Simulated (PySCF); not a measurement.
# C$_{5}$H$_{8}$N$_{2}$Si (SMILES Cc1cnncc1[SiH3]): what the fields show

Input file:

```
{"job": {"kind": "uv", "xc": "PBE0", "basis": "def2-SVPD", "nstates": 8, "ntriplets": 3}, "charge": 0, "multiplicity": 1}
C      0.162354    -1.860015    -0.185473
C     -0.526392    -0.538106    -0.254069
C     -1.847340    -0.432150    -0.700120
N     -2.501486     0.707723    -0.779454
N     -1.919423     1.817137    -0.432555
C     -0.675595     1.802351    -0.001505
C      0.104340     0.647125     0.119699
Si     1.883764     0.730295     0.749682
H     -0.495850    -2.659529    -0.517786
H      0.479584    -2.065504     0.836123
H      1.053389    -1.852927    -0.812027
H     -2.405879    -1.306649    -1.007870
H     -0.273143     2.770588     0.264436
H      1.989334    -0.085194     1.961961
H      2.193529     2.128659     1.038211
H      2.771215     0.205138    -0.290664
```

Command:

```sh
OMP_NUM_THREADS=1 python probes_run.py task.json out
```

Geometry: GFN2-xTB.

Method: PBE0/def2-SVPD, SCF density, gas phase in PySCF 2.14.0.

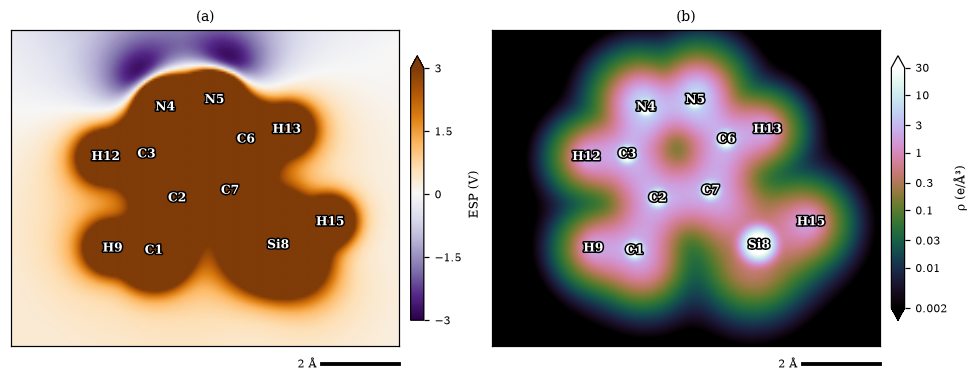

Figure 1. (a) electrostatic potential; (b) electron density on the plane of atoms C2, C3 and N4.

Question: Describe what can be read from this map.

Answer:
- The section cuts through C, N, Si and H sites.
- N–N (1.30 Å): ρ is about 2.8 e/Å³ halfway.
- C–N (1.32 Å): ρ is about 2.6 e/Å³ halfway.
- C–C (1.39 Å): the density is about 2.1 e/Å³ at the midpoint.
- C–Si (1.89 Å): the density is about 0.94 e/Å³ at the midpoint.
- C–H (1.08 Å): ρ at the midpoint is about 2 e/Å³.
- In this plane, outside the dense part of the molecule, the potential is most negative (−2.8 V) near N5.

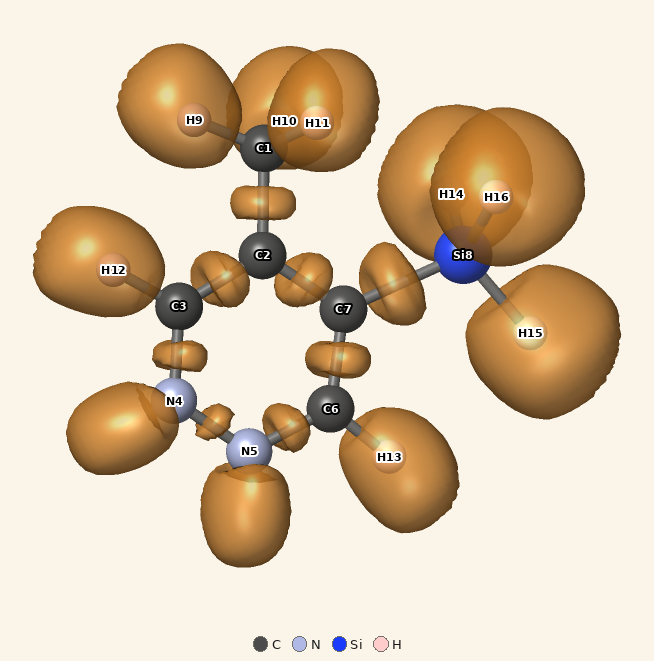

Figure 2. Isosurface of the electron localisation function at 0.8 (orange), seen at a tilt. Core shells and regions of very low density are left out.

Question: Where are the electrons localised?

Answer: The ELF exceeds this value in four regions between bonded C–C atoms (shared pairs), two regions between bonded C–N atoms (shared pairs), one region between bonded C–Si atoms (shared pairs), one region between bonded N–N atoms (shared pairs), eight regions around hydrogen nuclei and two lobes on N, pointing away from the bonds (lone pairs). Along the contacts the grid gives the following. N–N (1.30 Å): the ELF peaks at about 0.90 between the atoms; localised, covalent bonding. C–N (1.32 Å): the ELF peaks at about 0.90 between the atoms, as expected for a covalent bond.

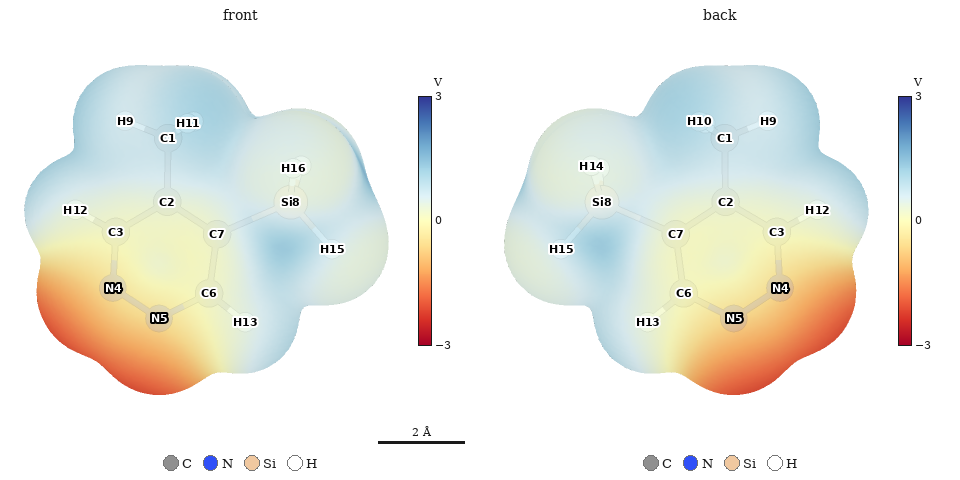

Figure 3. The molecular electrostatic potential painted on the density surface at 0.002 e/bohr³, seen from the front and from behind; the colour scale runs from red (negative) to blue (positive).

Question: Describe the electrostatic potential map.

Answer: The most negative region (about −2.0 V) lies over N4 and N5, the most positive (about +1.4 V) over Si8.

Question: How polar is the molecule by this calculation?

Answer: Its dipole moment is 4.51 D.

Run time: the TDDFT PBE0/def2-SVPD run behind this (16 atoms in its input) took 2 min (wall time) on one thread (processor not recorded).
